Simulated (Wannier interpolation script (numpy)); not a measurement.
# Spin Hall conductance of a honeycomb GaAs sheet capped with H on both sides

Honeycomb GaAs sheet capped with H on both sides, a = 4.080 Å in the plane, relaxed without spin–orbit coupling. PBE with spin–orbit coupling in the unnamed code, Wannier interpolation from 4 × 4 × 1 to 148 × 148 × 1 k-points, with Fermi occupations at 100 K. The spin points along the normal z, the current along x and the field along y; exchanging x and y turns the sign.

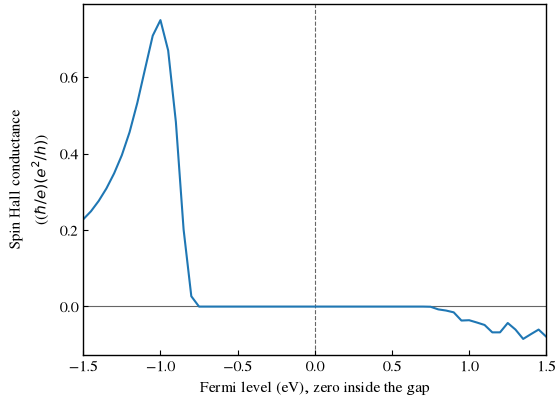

With the Fermi level in the gap the spin Hall conductance is practically zero. The curve lies farthest from zero at −1.00 eV, with 0.75 (ħ/e)(e²/h). The horizontal axis shifts the Fermi level through fixed bands, a rough stand-in for doping or alloying. Only the intrinsic part is computed, which comes from the bands of the perfect crystal; scattering at impurities adds to it in experiment. Whether such a sheet can be made isn't tested here.

The run (Wannier interpolation script, sums over meshes up to 148×148×1, PBE, spin-orbit, GaAsH2, 4 atoms, k-mesh 4×4×1, cutoff 910 eV) took 3.1 s on 4 threads of Intel Xeon Platinum 8375C at 2.90GHz (Ice Lake), shared host. The earlier runs whose files it reads are not counted.
